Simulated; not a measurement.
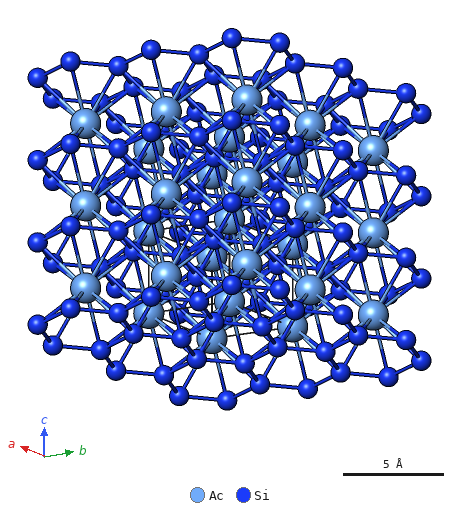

This is the input geometry for a relaxation of crystalline AcSi2 (built on the AlB2 type) (coarse preliminary run). Style: ball-and-stick. Shown: the cell of the calculation, repeated 2 × 2 × 2 with one cell outlined, from a free direction.

Case: volume 23.979 Å^3/atom.

All numbers below come from DFT PBE, scalar-relativistic, plane waves, PAW.

Input file:
```yaml
crystal:
  lattice:
    - [4.2490902312, 0.0, 0.0]
    - [-2.1245451156, 3.6798200832, 0.0]
    - [0.0, 0.0, 4.6007537055]
  atoms:
    - { symbol: Ac, position: [0.0, 0.0, 0.0] }
    - { symbol: Si, position: [0.3333333333, 0.6666666667, 0.5] }
    - { symbol: Si, position: [0.6666666667, 0.3333333333, 0.5] }
basis:
  ecutwfc: 600
  ecutrho_ratio: 5
kpoints:
  mp_grid: { grid: [6, 6, 4] }
hamiltonian:
  xc: pbe
scf:
  occupations: { method: gaussian, width: 0.05 }
output:
  forces: true
  stress: true
  eigenvalues: true
relax:
  f_tol: 0.04
  max_steps: 40
  cell: { stress_tol: 0.4, fix: [volume] }
```

### What does the optimiser find from here?

No atom moves by more than 0.005 Å relative to the cell. The drawn cell changes at constant volume: a = b 4.249 → 4.224 Å (−0.6 %), c 4.601 → 4.655 Å (+1.2 %). Among the contacts that change: Si2–Si3 2.453 → 2.439 Å, Ac1–Si2 3.363 → 3.371 Å. The space group stays P6/mmm (No. 191). The energy falls by 0.9 meV per atom in 2 accepted moves (4 points after the start). All forces vanish by symmetry, so only the cell relaxes. Pressure: −1.20 GPa at the start and −1.47 GPa at the end. The line search rejected the trial step at point 2 of the run. At 1 point the geometry stayed and the basis and grid were re-selected for the new cell (energy shift of less than 0.05 meV per atom at most each time). The run took roughly 30 core-seconds on a shared host.

The structure at the end:

```
CELL_PARAMETERS angstrom
4.22418 0.00000 0.00000
-2.11209 3.65825 0.00000
0.00000 0.00000 4.65517
ATOMIC_POSITIONS crystal
Ac 0.00000 0.00000 0.00000
Si 0.33333 0.66667 0.50000
Si 0.66667 0.33333 0.50000
```

After the run, drawn alike:

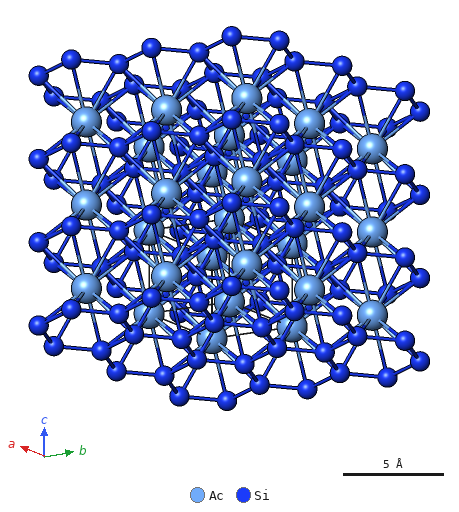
